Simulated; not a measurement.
# AuS3: a trial structure relaxed

Where does AuS3 go from the start given, Ni3Sn (D0_19) type (P6_3/mmc, No. 194)?

Method: DFT PBE, scalar-relativistic, plane waves, PAW.

1 further run of the same task is left out (set aside as unsound or not needed).

**1. The starting structure**

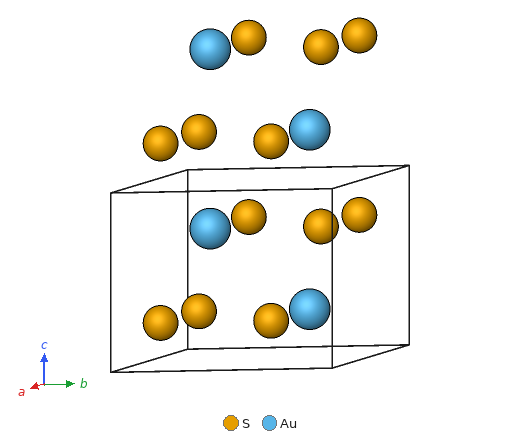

Start, viewed slightly off an axis; sulfur amber, gold blue. 1×1×2 cells are drawn.

Structure file:

```
CELL_PARAMETERS angstrom
6.19714 0.00000 0.00000
-3.09857 5.36688 0.00000
0.00000 0.00000 4.97416
ATOMIC_POSITIONS crystal
S 0.83300 0.66600 0.25000
S 0.16700 0.83300 0.75000
S 0.33400 0.16700 0.25000
S 0.16700 0.33400 0.75000
S 0.83300 0.16700 0.25000
S 0.66600 0.83300 0.75000
Au 0.33333 0.66667 0.25000
Au 0.66667 0.33333 0.75000
```

**2. Probe: one point at the start**

input.yaml

```yaml
crystal:
  lattice:
    - [6.1971419668, 0.0, 0.0]
    - [-3.0985709834, 5.3668823741, 0.0]
    - [0.0, 0.0, 4.9741625998]
  atoms:
    - { symbol: S, position: [0.833, 0.666, 0.25] }
    - { symbol: S, position: [0.167, 0.833, 0.75] }
    - { symbol: S, position: [0.334, 0.167, 0.25] }
    - { symbol: S, position: [0.167, 0.334, 0.75] }
    - { symbol: S, position: [0.833, 0.167, 0.25] }
    - { symbol: S, position: [0.666, 0.833, 0.75] }
    - { symbol: Au, position: [0.3333333333, 0.6666666667, 0.25] }
    - { symbol: Au, position: [0.6666666667, 0.3333333333, 0.75] }
basis:
  ecutwfc: 420
kpoints:
  mp_grid: { grid: [3, 3, 4] }
hamiltonian:
  xc: pbe
scf:
  occupations: { method: gaussian, width: 0.1 }
  lower_state_search: "off"
output:
  forces: true
  stress: true
  eigenvalues: true
```

Started as:

```bash
$ dft run input.yaml --threads 1 --pin off --max-ram 2560MiB --backend cpu --events-out ev --progress --plain --runs-dir out
```

Log (excerpt; [...] marks lines left out):

```text
[...]
SCF converged after 6 iterations
Free energy (F): -31701.483588 eV
[...]
E sigma→0 (E₀):  -31701.467296 eV
Entropy (-TS):   -0.032583 eV (-4.073 meV/atom)
Fermi energy:    7.935445 eV
[...]
--- Forces (eV/Å), atoms counted from 1 ---
  atom   1  S      0.00000000    -0.45055640     0.00000000
  atom   2  S      0.39019329    -0.22527820     0.00000000
  atom   3  S      0.39019329     0.22527820     0.00000000
  atom   4  S      0.00000000     0.45055640     0.00000000
  atom   5  S     -0.39019329     0.22527820     0.00000000
  atom   6  S     -0.39019329    -0.22527820     0.00000000
  atom   7  Au     0.00000000    -0.00000000     0.00000000
  atom   8  Au     0.00000000     0.00000000     0.00000000
[...]
--- Stress (GPa, compression-positive) ---
       -9.132271       0.000000       0.000000
       -0.000000      -9.132271       0.000000
        0.000000       0.000000     -12.681686
  P = ⅓ Tr σ = -10.3154 GPa (-103.154 kbar)
--- Band table (eV; the first three rows and the last of 9) ---
[...]
```

Run time: 1.9 s. Hardware: 1 thread of Intel Xeon 6975P-C (Granite Rapids), shared host; peak memory 0.43 GiB.

Read-out: pressure -10.3 GPa, largest force 0.45 eV/Å, gap on this mesh none (metal). With stress or forces this large, a rough relaxation on a coarse mesh goes ahead of the careful one.

[end of part 1 of 4]
